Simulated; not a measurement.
# Electrostatic potential of 1T-CrSeTe bilayer

1T-CrSeTe bilayer between vacuum on both sides (PBE+U-D3(BJ), 18 × 18 k-points in the plane). The curve is the electrostatic potential energy of an electron, averaged over planes parallel to the surface; zero is the Fermi level.

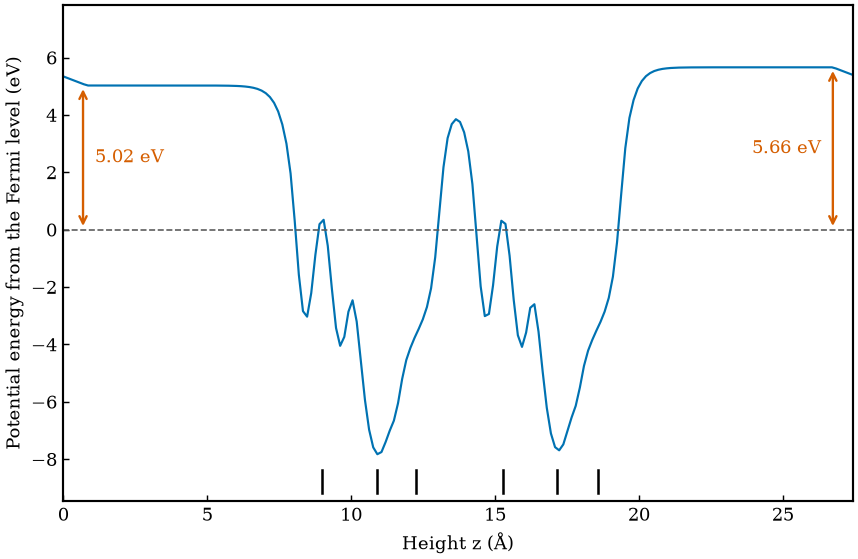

Away from the layers the potential is flat, and its height above the Fermi level is the work function: 5.66 eV on the upper face and 5.02 eV on the lower one. The difference of 0.64 eV is the step that the slab's dipole makes between its two sides. The kink at the cell's edge is the counter-step of the dipole correction. The ticks at the foot mark the six atomic layers, 9.6 Å from the first to the last. Near the atoms the curve depends on how their cores are smoothed; only its flat parts count here. The sheet is a model: the run doesn't tell whether it can be made.

Unless a measurement is named, the values are calculated.

Cost of the run (SCF, bands and DOS, PBE+U-D3(BJ), spin-polarised, CrTeSe, 6 atoms, k-mesh 18×18×1, cutoff 420 eV): 60 s of wall time on 4 threads of Intel Xeon Platinum 8559C (Emerald Rapids), shared host.
